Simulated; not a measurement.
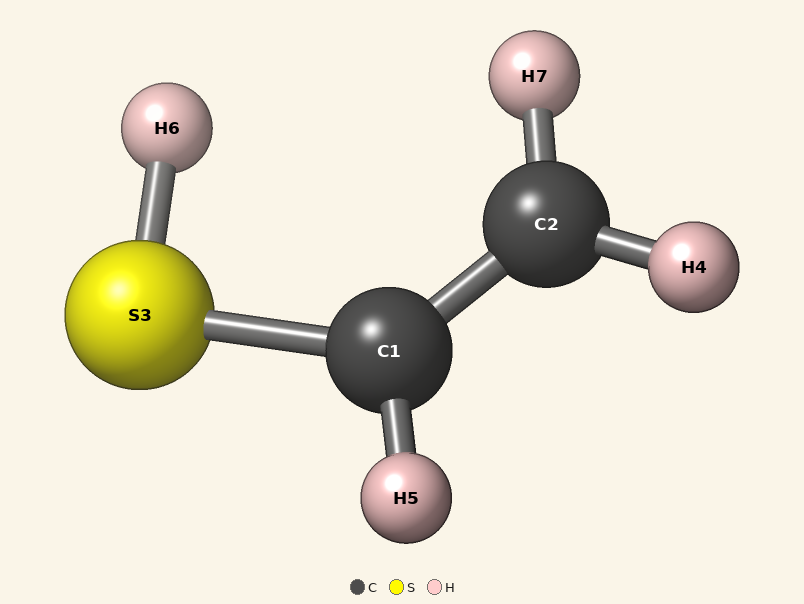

Atoms carry their numbers in the input. Computed geometry: PBE0-D4/def2-TZVP optimisation. No frequency run is at hand to confirm it as a minimum.

Which atoms are bonded, and how long are the bonds?

```csv
bond,length (Å)
C1–C2,1.327
C1–S3,1.744
C1–H5,1.086
C2–H4,1.083
C2–H7,1.084
S3–H6,1.343
```

Run time: the PBE0-D4/def2-TZVP run behind this (7 atoms in its input) took 9.5 s (wall time) on 2 threads of AMD EPYC 9R14. The host was shared, so the time is rough. The program was a development build.
